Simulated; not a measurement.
## Nudged elastic band of CH$_{8}$GeNOSb

The run: nudged elastic band of CH$_{8}$GeNOSb, SMILES N[C](O)([GeH3])[SbH2]. Method and program: RKS LDA/def2-SVP.

One setting was made poor on purpose. It belongs to a series of runs on one base structure; here: band between the two ends. Figures and captions count atoms from 1; the log counts them from 0 in places.

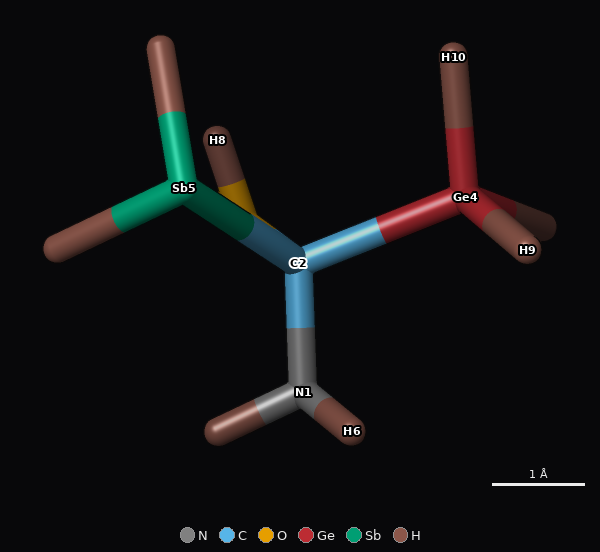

**Figure 1.** The input geometry (stick view, seen on its broad side; atoms are numbered from 1 in the order of the input). Sticks mark near contacts.

Input file:
```yaml
crystal:
  periodic: [false, false, false]
  atoms:
    - { symbol: "N", position_ang: [-1.406123, 0.643135, 0.699019] }
    - { symbol: C, position_ang: [-0.362602, 0.07319, -0.048263] }
    - { symbol: O, position_ang: [-0.911206, -0.395329, -1.235224] }
    - { symbol: Ge, position_ang: [0.468495, -1.391024, 0.97617] }
    - { symbol: Sb, position_ang: [1.323716, 1.577799, -0.563295] }
    - { symbol: H, position_ang: [-1.152925, 0.910529, 1.655388] }
    - { symbol: H, position_ang: [-1.891104, 1.407262, 0.207051] }
    - { symbol: H, position_ang: [-0.180115, -0.518223, -1.872513] }
    - { symbol: H, position_ang: [0.973656, -0.875794, 2.348623] }
    - { symbol: H, position_ang: [1.677412, -1.901529, 0.157311] }
    - { symbol: H, position_ang: [-0.544499, -2.538533, 1.181943] }
    - { symbol: H, position_ang: [1.85759, 0.612628, -1.905294] }
    - { symbol: H, position_ang: [0.168105, 2.36119, -1.586115] }
basis:
  gaussian: { orbitals: def2-SVP }
hamiltonian:
  xc: lda
neb:
  order_check: false
  images: 7
  f_tol: 0.05
  max_iterations: 60
  initial_path: linear
  final_atoms:
    - { symbol: "N", position_ang: [-1.17633408, 0.8050621, 0.75264821] }
    - { symbol: C, position_ang: [-0.24893782, 0.12235155, -0.06239069] }
    - { symbol: O, position_ang: [-0.85886153, -0.39228968, -1.2154948] }
    - { symbol: Ge, position_ang: [0.53975815, -1.32887695, 1.00954269] }
    - { symbol: Sb, position_ang: [1.3378782, 1.63070041, -0.4928664] }
    - { symbol: H, position_ang: [-1.90847421, 0.17108677, 1.11170833] }
    - { symbol: H, position_ang: [-1.64290372, 1.5689142, 0.23791684] }
    - { symbol: H, position_ang: [-0.16654822, -0.74634993, -1.80902969] }
    - { symbol: H, position_ang: [1.44537846, -0.8078903, 2.14729104] }
    - { symbol: H, position_ang: [1.3638799, -2.25092485, 0.07816784] }
    - { symbol: H, position_ang: [-0.63771272, -2.14636808, 1.59942643] }
    - { symbol: H, position_ang: [1.80900183, 0.80617925, -1.94804504] }
    - { symbol: H, position_ang: [0.16427575, 2.53370651, -1.39407376] }
```

Run as:
```bash
dft run input.yaml --threads 2 --pin off --max-ram 3072MiB --backend cpu --events-out ev --progress --plain --runs-dir out
```

What the program printed:
```
Engine: dft, aarch64-unknown-linux-gnu
Functional definition: SPW92
  exchange = slater_x
  correlation = pw_c
1604 factors; their error is unknown
mean field evaluation 1: about -67602.9756 eV, gradient 7.4e1 eV
mean field evaluation 2: about -67450.1971 eV, gradient 2.2e2 eV
mean field evaluation 4: about -67613.3201 eV, gradient 2.3e1 eV
mean field evaluation 8: about -67614.4805 eV, gradient 1.8e-1 eV
mean field evaluation 16: about -67614.4121 eV, gradient 2.1e-3 eV
mean field -67614.41207923 eV, -2484.7838132170 hartree, gradient 2.1e-5 eV, S^2 0.000000; 0 other end points of the search recorded, 0 dependent functions left out
the calculation of the forces begins
reference -67614.41211861 eV, -2484.7838146642 hartree; 42, 42 occupied and 98, 98 virtual orbitals, 1604 factors
1604 factors; their error is unknown
mean field evaluation 32: about -67614.5695 eV, gradient 4.0e-2 eV
mean field -67614.56949037 eV, -2484.7895979697 hartree, gradient 5.7e-5 eV, S^2 0.000000; 0 other end points of the search recorded, 0 dependent functions left out
[... from here on the field's lines of each further geometry are left out, up to the last ...]
NEB iter   1: max|band force component| = 3.457e1 eV/Å  barrier→ = 4.0353 eV  barrier← = 4.1927 eV  Δτ_max = 0.1991 Å  (272 SCF iters)
NEB iter   2: max|band force component| = 1.270e0 eV/Å  barrier→ = 0.0684 eV  barrier← = 0.2258 eV  Δτ_max = 0.2000 Å  (229 SCF iters)
NEB iter   3: max|band force component| = 8.167e-1 eV/Å  barrier→ = 0.1502 eV  barrier← = 0.3076 eV  Δτ_max = 0.1591 Å  (215 SCF iters)
NEB iter   4: max|band force component| = 4.952e-1 eV/Å  barrier→ = 0.0506 eV  barrier← = 0.2080 eV  CI = image 3  Δτ_max = 0.0413 Å  (206 SCF iters)
NEB iter   5: max|band force component| = 2.846e-1 eV/Å  barrier→ = 0.0445 eV  barrier← = 0.2019 eV  CI = image 3  Δτ_max = 0.0434 Å  (216 SCF iters)
NEB iter   6: max|band force component| = 2.921e-1 eV/Å  barrier→ = 0.0405 eV  barrier← = 0.1980 eV  CI = image 3  Δτ_max = 0.0140 Å  (214 SCF iters)
NEB iter   7: max|band force component| = 1.569e-1 eV/Å  barrier→ = 0.0397 eV  barrier← = 0.1972 eV  CI = image 3  Δτ_max = 0.0218 Å  (222 SCF iters)
the calculation of the forces begins
reference -67614.56632966 eV, -2484.7894818161 hartree; 42, 42 occupied and 98, 98 virtual orbitals, 1604 factors
1604 factors; their error is unknown
mean field evaluation 672: about -67614.4291 eV, gradient 2.5e0 eV
mean field -67614.37266532 eV, -2484.7823647828 hartree, gradient 1.9e-5 eV, S^2 0.000000; 1 other end points of the search recorded, 0 dependent functions left out
the calculation of the forces begins
reference -67614.37270490 eV, -2484.7823662373 hartree; 42, 42 occupied and 98, 98 virtual orbitals, 1604 factors
NEB iter   8: max|band force component| = 2.910e-2 eV/Å  barrier→ = 0.0394 eV  barrier← = 0.1968 eV  CI = image 3  Δτ_max = 0.0000 Å  (431 SCF iters)
```

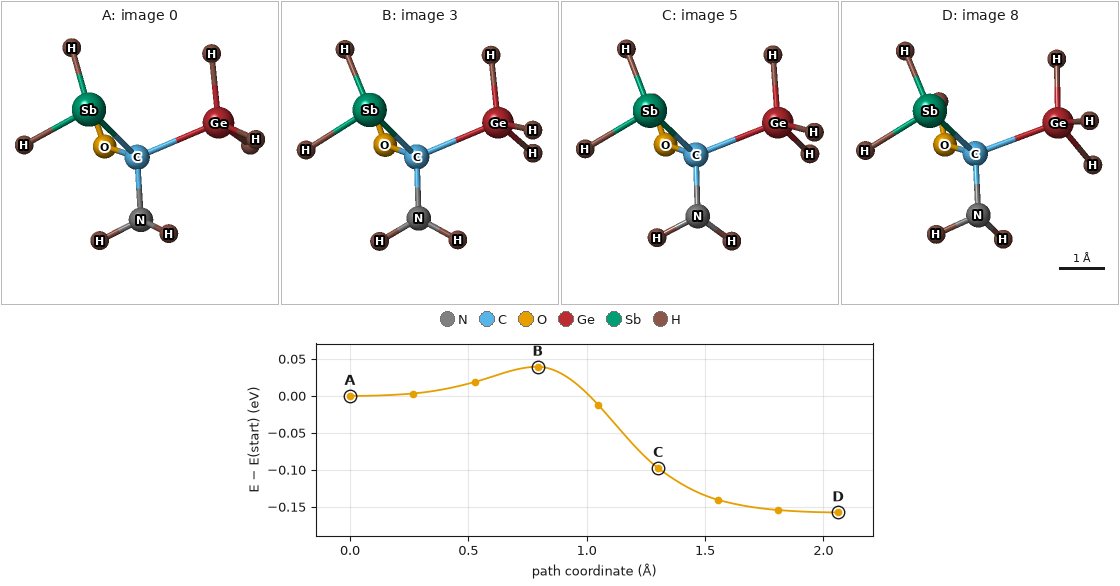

**Figure 2.** Images of the last band (counted from 0; ball-and-stick, seen at a tilt) above the energy along the path; the line is a cubic interpolation that uses the forces. The highest image is number 3, 0.039 eV above the start and 0.197 eV above the end (the climbing image); the end lies 0.157 eV below the start. The path is 2.06 Å long. The band converged in 8 iterations.

```
Total energy: -67614.37270490 eV, -2484.7823662373 hartree
Atom 0 at    -1.392592     0.659888     0.598519 Å, force     0.002217    -0.009194     0.026441 eV/Å
Atom 1 at    -0.338807     0.064455    -0.080554 Å, force     0.011955     0.020899    -0.027540 eV/Å
Atom 2 at    -0.795137    -0.479875    -1.287237 Å, force     0.002978    -0.007037    -0.004776 eV/Å
Atom 3 at     0.508452    -1.332992     1.012737 Å, force    -0.002431    -0.002177     0.003265 eV/Å
Atom 4 at     1.285323     1.622826    -0.520219 Å, force     0.000333     0.005056     0.009515 eV/Å
Atom 5 at    -1.569255     0.475294     1.584425 Å, force    -0.014226     0.007269     0.006762 eV/Å
Atom 6 at    -1.870757     1.462463     0.179865 Å, force     0.002092     0.001709     0.000366 eV/Å
Atom 7 at    -0.022231    -0.583565    -1.877986 Å, force     0.002590    -0.005430    -0.005828 eV/Å
Atom 8 at     1.135871    -0.756689     2.307566 Å, force    -0.004408    -0.001135     0.001972 eV/Å
Atom 9 at     1.621926    -1.970998     0.154650 Å, force     0.002950    -0.001867    -0.008323 eV/Å
Atom 10 at    -0.539440    -2.414585     1.370655 Å, force    -0.000558    -0.002894     0.005508 eV/Å
Atom 11 at     1.891722     0.796407    -1.925753 Å, force    -0.002778    -0.002585    -0.000683 eV/Å
Atom 12 at     0.105326     2.422672    -1.501866 Å, force    -0.000713    -0.002614    -0.006680 eV/Å
Dipole moment:    -0.104499     0.076386     0.178640 e Å
this run last wrote the band of iteration 8 to [file]
```

The last band as extended XYZ (Å, eV, eV/Å):
```
13
Properties=species:S:1:pos:R:3:forces:R:3 image=0 energy=-67614.41208
N    -1.4061    0.6431    0.6990    0.0027  -0.0013  -0.0003
C    -0.3626    0.0732   -0.0483    0.0005  -0.0017   0.0007
O    -0.9112   -0.3953   -1.2352   -0.0016   0.0004  -0.0011
Ge    0.4685   -1.3910    0.9762   -0.0008   0.0033  -0.0018
Sb    1.3237    1.5778   -0.5633    0.0002  -0.0005   0.0010
H    -1.1529    0.9105    1.6554   -0.0002   0.0002   0.0006
H    -1.8911    1.4073    0.2071    0.0002  -0.0011  -0.0014
H    -0.1801   -0.5182   -1.8725   -0.0005   0.0003   0.0013
H     0.9737   -0.8758    2.3486   -0.0001   0.0004   0.0005
H     1.6774   -1.9015    0.1573    0.0001  -0.0006   0.0007
H    -0.5445   -2.5385    1.1819    0.0002   0.0001  -0.0002
H     1.8576    0.6126   -1.9053   -0.0013   0.0000   0.0000
H     0.1681    2.3612   -1.5861    0.0007   0.0006   0.0002
13
Properties=species:S:1:pos:R:3:forces:R:3 image=1 energy=-67614.40881
N    -1.4364    0.6129    0.6507    0.0073   0.0051   0.0098
C    -0.3626    0.0589   -0.0614   -0.0018  -0.0084  -0.0223
O    -0.8625   -0.4264   -1.2643    0.0037   0.0152   0.0108
Ge    0.4747   -1.3825    0.9871    0.0031  -0.0019   0.0027
Sb    1.3060    1.6019   -0.5273   -0.0107  -0.0022   0.0063
H    -1.2422    0.8289    1.6329    0.0098   0.0178   0.0079
H    -1.8953    1.3997    0.1701   -0.0052  -0.0114  -0.0092
H    -0.1070   -0.5362   -1.8753   -0.0049  -0.0023  -0.0028
H     1.0671   -0.8257    2.3077   -0.0086  -0.0018   0.0044
H     1.6239   -1.9585    0.1285    0.0054   0.0019  -0.0010
H    -0.5544   -2.4926    1.2965    0.0026  -0.0061  -0.0081
H     1.8699    0.6943   -1.8975   -0.0009  -0.0046   0.0053
H     0.1391    2.3906   -1.5329    0.0000  -0.0014  -0.0039
13
Properties=species:S:1:pos:R:3:forces:R:3 image=2 energy=-67614.39301
N    -1.4418    0.6107    0.6066   -0.0255  -0.0234  -0.0321
C    -0.3563    0.0556   -0.0753   -0.0078  -0.0108  -0.0112
O    -0.8192   -0.4551   -1.2866    0.0064   0.0076   0.0023
Ge    0.4875   -1.3602    1.0006   -0.0065  -0.0039  -0.0020
Sb    1.2941    1.6154   -0.5188   -0.0142   0.0066   0.0153
H    -1.3917    0.6592    1.6254    0.0596   0.0586   0.0273
H    -1.8695    1.4392    0.1743   -0.0096  -0.0121   0.0013
H    -0.0476   -0.5610   -1.8782    0.0065   0.0044  -0.0068
H     1.1149   -0.7809    2.2953   -0.0099  -0.0026  -0.0007
H     1.6059   -1.9798    0.1341    0.0066   0.0037  -0.0024
H    -0.5522   -2.4465    1.3595    0.0004  -0.0176  -0.0022
H     1.8790    0.7582   -1.9139   -0.0043  -0.0085   0.0141
H     0.1172    2.4104   -1.5081   -0.0016  -0.0020  -0.0029
13
Properties=species:S:1:pos:R:3:forces:R:3 image=3 energy=-67614.37267
N    -1.3926    0.6599    0.5985    0.0022  -0.0092   0.0264
C    -0.3388    0.0645   -0.0806    0.0120   0.0209  -0.0275
O    -0.7951   -0.4799   -1.2872    0.0030  -0.0070  -0.0048
Ge    0.5085   -1.3330    1.0127   -0.0024  -0.0022   0.0033
Sb    1.2853    1.6228   -0.5202    0.0003   0.0051   0.0095
H    -1.5693    0.4753    1.5844   -0.0142   0.0073   0.0068
H    -1.8708    1.4625    0.1799    0.0021   0.0017   0.0004
H    -0.0222   -0.5836   -1.8780    0.0026  -0.0054  -0.0058
H     1.1359   -0.7567    2.3076   -0.0044  -0.0011   0.0020
H     1.6219   -1.9710    0.1547    0.0029  -0.0019  -0.0083
H    -0.5394   -2.4146    1.3707   -0.0006  -0.0029   0.0055
H     1.8917    0.7964   -1.9258   -0.0028  -0.0026  -0.0007
H     0.1053    2.4227   -1.5019   -0.0007  -0.0026  -0.0067
13
Properties=species:S:1:pos:R:3:forces:R:3 image=5 energy=-67614.50947
N    -1.2671    0.7706    0.6849    0.0716   0.0485   0.0414
C    -0.2826    0.1004   -0.0625    0.0114   0.0316   0.0244
O    -0.7921   -0.4787   -1.2380   -0.0336   0.0161   0.0397
Ge    0.5621   -1.2942    1.0366    0.0241   0.0196   0.0092
Sb    1.2545    1.6695   -0.4950    0.0082   0.0180   0.0049
H    -1.8263    0.1952    1.3263   -0.0981  -0.1207  -0.1456
H    -1.8744    1.3732    0.1109    0.0479  -0.0022   0.0012
H    -0.0459   -0.6115   -1.8574   -0.0439  -0.0219   0.0145
H     1.1529   -0.7422    2.3535    0.0336  -0.0067   0.0166
H     1.6846   -1.9398    0.1943    0.0037  -0.0192  -0.0032
H    -0.5065   -2.3734    1.3491   -0.0030   0.0377   0.0056
H     1.8848    0.8443   -1.8941   -0.0252  -0.0150  -0.0041
H     0.0764    2.4520   -1.4938    0.0032   0.0143  -0.0048
13
Properties=species:S:1:pos:R:3:forces:R:3 image=6 energy=-67614.55250
N    -1.2767    0.7397    0.6988    0.0023  -0.0012   0.0078
C    -0.2687    0.1089   -0.0581   -0.0131   0.0015  -0.0030
O    -0.7797   -0.4730   -1.2307   -0.0027   0.0120   0.0146
Ge    0.5911   -1.2742    1.0473    0.0064   0.0061   0.0013
Sb    1.2309    1.7070   -0.4705    0.0045   0.0167   0.0061
H    -1.9235    0.0735    1.1476   -0.0249  -0.0381  -0.0632
H    -1.8326    1.3902    0.1212    0.0295   0.0154   0.0140
H    -0.0352   -0.6595   -1.8373   -0.0022  -0.0185   0.0045
H     1.1965   -0.7202    2.3563    0.0257   0.0033  -0.0031
H     1.7001   -1.9481    0.2062   -0.0028  -0.0149  -0.0028
H    -0.4929   -2.3329    1.3736   -0.0038   0.0175   0.0146
H     1.8557    0.8687   -1.8616   -0.0172  -0.0074   0.0058
H     0.0553    2.4851   -1.4780   -0.0017   0.0075   0.0033
13
Properties=species:S:1:pos:R:3:forces:R:3 image=7 energy=-67614.56629
N    -1.3038    0.6939    0.6829   -0.0116  -0.0019  -0.0006
C    -0.2649    0.1052   -0.0675   -0.0026  -0.0043  -0.0086
O    -0.7476   -0.4727   -1.2520    0.0025   0.0060   0.0054
Ge    0.6050   -1.2626    1.0501   -0.0003   0.0024   0.0005
Sb    1.1973    1.7493   -0.4284    0.0043   0.0037   0.0034
H    -1.9829   -0.0091    1.0160   -0.0027  -0.0085  -0.0076
H    -1.8227    1.3930    0.1278    0.0099   0.0034  -0.0002
H     0.0124   -0.7172   -1.8174    0.0052  -0.0068  -0.0010
H     1.2744   -0.6761    2.3126    0.0102   0.0040  -0.0046
H     1.6674   -1.9980    0.1981   -0.0058  -0.0093  -0.0036
H    -0.4933   -2.2782    1.4552   -0.0023   0.0056   0.0101
H     1.8567    0.9282   -1.8115   -0.0039   0.0027   0.0022
H     0.0222    2.5096   -1.4509   -0.0028   0.0030   0.0046
13
Properties=species:S:1:pos:R:3:forces:R:3 image=8 energy=-67614.56949
N    -1.3210    0.6575    0.6488   -0.0008  -0.0014  -0.0048
C    -0.2560    0.0920   -0.0834    0.0018   0.0013  -0.0005
O    -0.7045   -0.4879   -1.2788   -0.0043   0.0026   0.0075
Ge    0.6089   -1.2587    1.0589   -0.0005  -0.0015  -0.0006
Sb    1.1710    1.7790   -0.3935   -0.0003  -0.0014  -0.0001
H    -1.9998   -0.0598    0.9514   -0.0003   0.0004   0.0008
H    -1.8312    1.3622    0.0927   -0.0003  -0.0001   0.0017
H     0.0709   -0.7557   -1.8116    0.0044  -0.0023  -0.0038
H     1.3506   -0.6374    2.2631   -0.0004   0.0002   0.0002
H     1.6096   -2.0738    0.2040   -0.0006   0.0006  -0.0002
H    -0.5077   -2.2117    1.5566    0.0003   0.0003   0.0005
H     1.8535    1.0204   -1.7999    0.0014   0.0008  -0.0008
H    -0.0238    2.5392   -1.3933   -0.0005   0.0006   0.0002
```

Summary:

- outcome: converged
- highest image above the start: 0.039 eV
- highest image above the end: 0.197 eV
- hardware: 2 threads of Arm Neoverse V1, 24 GiB of memory available, shared host
- wall time: 2.6 min (CPU time 4.8 min)
- peak memory: 0.2 GiB

Remarks:

A deliberately poor setting: straight start. Whether the highest image is a saddle point, and of what order, was not checked.
